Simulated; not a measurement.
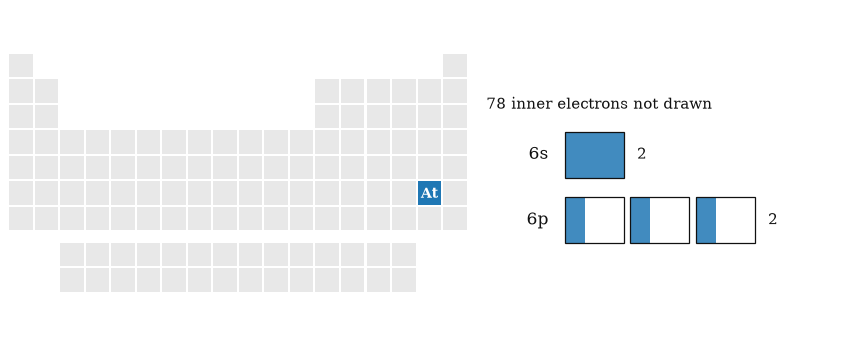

Figure 1. Left, the place of astatine in the periodic table; right, the outer shells as the input fills them: a box for each of the 2l + 1 orbitals, shaded by the share of the shell that is filled, with the electron count at the right.

# Atomic calculation, with input and output: At³⁺

The astatine ion At³⁺ in the configuration [Xe] 4f14 5d10 6s2 6p2 (6p1/2: 2). Computed at this level: Dirac Kohn-Sham, PBE, spin-unpolarised, spherical densities, point nucleus (the in-house radial solver).

Input file:
```
Z 85
configuration [Hg] 6p2
relativity Dirac
functional pbe,pbe
spin unpolarised
j_filling energy
nucleus point
c 137.035999084
mesh_end 20
max_iterations 61
```

Energies in input and log are in hartree, lengths in bohr.

Launched within a batch (the task file carries these settings):
```bash
python <driver script> task.json out
```

Log:
```
1s1/2   1   2.0000       -3520.13840138
2s1/2   1   2.0000        -638.41548285
2p1/2   1   2.0000        -613.85192634
2p3/2   1   4.0000        -518.27492081
3s1/2   1   2.0000        -156.54959532
3p1/2   1   2.0000        -145.45412413
3p3/2   1   4.0000        -123.90704078
3d3/2   1   4.0000        -105.90424494
3d5/2   1   6.0000        -101.37517500
4s1/2   1   2.0000         -37.68864244
4p1/2   1   2.0000         -32.82499333
4p3/2   1   4.0000         -27.44398298
4d3/2   1   4.0000         -19.57866109
4d5/2   1   6.0000         -18.57559775
4f5/2   1   6.0000          -8.32731780
4f7/2   1   8.0000          -8.08863365
5s1/2   1   2.0000          -7.89898962
5p1/2   1   2.0000          -6.16306897
5p3/2   1   4.0000          -5.06641492
5d3/2   1   4.0000          -2.59950338
5d5/2   1   6.0000          -2.45435262
6s1/2   1   2.0000          -1.70664176
6p1/2   1   2.0000          -1.27659189
6p3/2   1   0.0000          -1.12425005
Etot -22925.729074593837
Ekin 27080.449933619195
Encl -58261.09810748932
Eh 8669.74258671551
Exc -414.8234874392233
err 1.625647481866373e-08
it 14
```

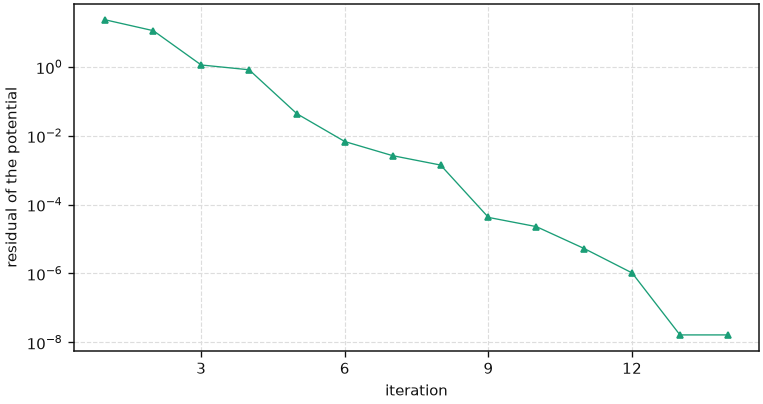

Figure 2. Convergence: residual of the potential against the iteration. The residual falls almost steadily, with no more than small rises or pauses. It goes from 23 to 1.6×10⁻⁸ in 14 steps.

What the run reported:

- outcome: converged
- total energy: −22925.7291 hartree
- kinetic energy: 27080.4499 hartree
- electron–nucleus energy: −58261.0981 hartree
- Hartree energy: 8669.7426 hartree
- exchange–correlation energy: −414.823487 hartree
- radius at density 0.001 e/bohr³: 3.66 bohr
- SCF iterations: 14
- hardware: 1 thread of Intel Xeon, 108 GiB of memory available, shared host

What is odd here:

A numerical setting was moved from its usual value: mesh end rmax = 20. The program ran to the end, and its total energy equals that of the same run with the usual input (−22925.72907 hartree) within 10⁻⁵ hartree, so the oddity leaves no trace in it.

Two timed runs behind this needed 0.16 s of wall time each, on one thread of Intel Xeon 6975P-C. The machines were shared with other jobs, which can slow a run.
